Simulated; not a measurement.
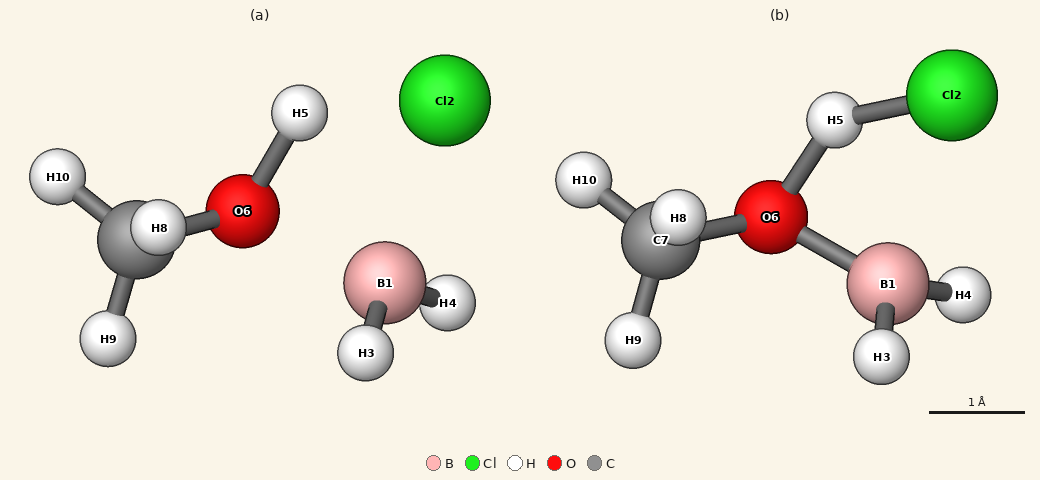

The structure of CH6BClO (coarse preliminary run) before (left) and after (right) a saddle-point search, at one scale.

A ball-and-stick model, seen face on.

The reaction that was planned forms B1–O6, Cl2–H5 and breaks B1–Cl2, H5–O6 (atoms numbered from 1 in input order).

Theory: RKS PBE0-D4/def2-SVP.

**Summarise the run.**

The largest moves after the best rigid fit, 0.20 Å, are those of B1 and H5. Largest moves by element: B 0.20 Å, H 0.19 Å, Cl 0.15 Å, O 0.12 Å, C 0.04 Å. Some distances before and after: B1–O6 1.746 → 1.463 Å, Cl2–H5 1.755 → 1.483 Å, B1–C7 2.672 → 2.473 Å, B1–Cl2 2.169 → 2.273 Å. Bond angles that change, for instance: H3–B1–H4 127.9° → 123.5°. The search converged after 15 steps with a largest force component of 0.0032 eV/Å and a curvature of −8.67 eV/Å² along the mode that it followed.

Cost: the run behind this (10 atoms in its input) took 55 s of wall time on 4 threads (processor not recorded). The program was a development build.
